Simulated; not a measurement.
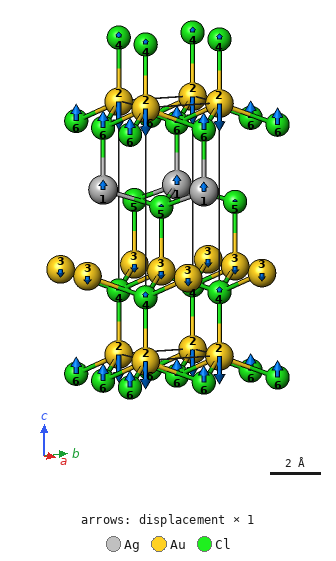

A relaxation of solid AgAu$_{2}$Cl$_{3}$ (built on the MnCd2Te3-156 type type). The starting structure is drawn; blue arrows show the displacements (the part carried along by the change of the cell is left out), at their true length.

The picture is a ball-and-stick view of the cell of the calculation, seen from a free direction.

Method: DFT, PBEsol, plane waves, PAW.

Input file:
```yaml
crystal:
  lattice:
    - [4.179224, 0.0, 0.0]
    - [-2.089612, 3.61931415, 0.0]
    - [0.0, 0.0, 10.1564868]
  atoms:
    - { symbol: Ag, position: [0.33333333, 0.66666667, 0.66410858] }
    - { symbol: Au, position: [0.0, 0.0, 0.99686164] }
    - { symbol: Au, position: [0.66666667, 0.33333333, 0.33764196] }
    - { symbol: Cl, position: [0.0, 0.0, 0.25037032] }
    - { symbol: Cl, position: [0.66666667, 0.33333333, 0.59208768] }
    - { symbol: Cl, position: [0.33333333, 0.66666667, 0.90892982] }
kpoints:
  mp_grid: { grid: [6, 6, 2] }
hamiltonian:
  xc: pbesol
scf:
  occupations: { method: fermi_dirac, width: 0.03 }
relax:
  f_tol: 0.01
  cell: {}
  max_steps: 120
output:
  write_density: true
  write_potential: true
  elf: true
  volumetric_format: npy
```

Launched with:
```bash
dft run input.yaml --threads 2 --pin off --max-ram 29491MiB --backend cpu --events-out ev --progress --plain --runs-dir out
```

Atoms of which element are displaced furthest, and by how much?

Answer. Gold: up to 1.14 Å, against 0.71 Å for chlorine.

Describe the change and its energy.

Answer. After 16 accepted moves (19 points after the start) the energy has fallen by 48.2 meV per atom. The largest force component goes from 0.53 to 0.007 eV/Å. Pressure: −0.61 GPa at the start and −0.02 GPa at the end. The line search rejected the trial steps at points 8, 12 of the run, counted from 0. The SCF was repeated once at an unchanged geometry on a basis and grid sized afresh for the cell, which shifted the energy by 0.2 meV per atom at most. The largest move relative to the cell is that of Au2, 1.14 Å along −c. Largest moves by element: Au 1.14 Å, Cl 0.71 Å, Ag 0.41 Å. The drawn cell changes as follows: a = b 4.179 → 4.131 Å (−1.2 %), c 10.156 → 9.625 Å (−5.2 %); the volume changes by −7.4 %. Among the contacts that change: Au2–Cl4 2.575 → 3.823 Å, Au3–Cl5 2.584 → 2.914 Å, Au3–Cl4 2.571 → 2.398 Å, Ag1–Cl6 2.487 → 2.650 Å. Near contacts open: Au2–Cl4 (2.57 → 3.82 Å). Among the angles between lasting bonds that change: Ag1–Cl6–Au2 110.3° → 67.3°, Cl4–Au3–Cl5 110.2° → 96.0°, Cl4–Au3–Cl4 108.8° → 118.9°. The space group stays P3m1 (No. 156). Cost: 69 s on 2 threads of AMD EPYC 7R13 Processor (Zen 3) (shared host), peak memory 0.59 GiB.
